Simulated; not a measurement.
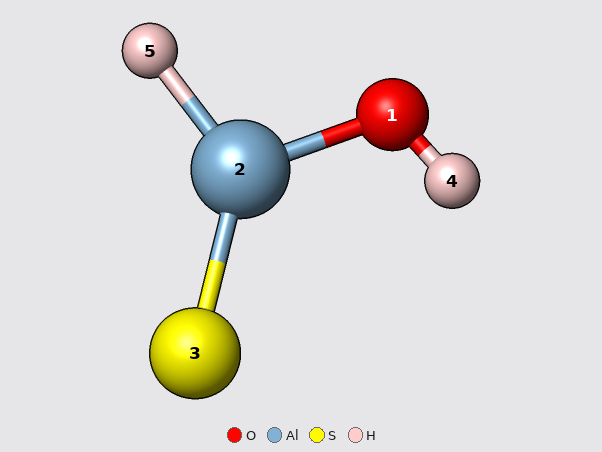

Numbered structure. State: charge −1, singlet. Computed geometry: PBE0-D4/def2-TZVPD optimisation. No frequency run is at hand to confirm it as a minimum.

Give these bond angles: Al2–O1–H4, O1–Al2–S3, O1–Al2–H5, S3–Al2–H5.

```tsv
angle	degrees
Al2–O1–H4	110.7
O1–Al2–S3	124.6
O1–Al2–H5	106.0
S3–Al2–H5	129.4
```

Timing: the PBE0-D4/def2-TZVPD run behind this (5 atoms in its input) took 27 s on 2 threads of Arm Neoverse V1. The host was shared with other jobs. The program was a development build.
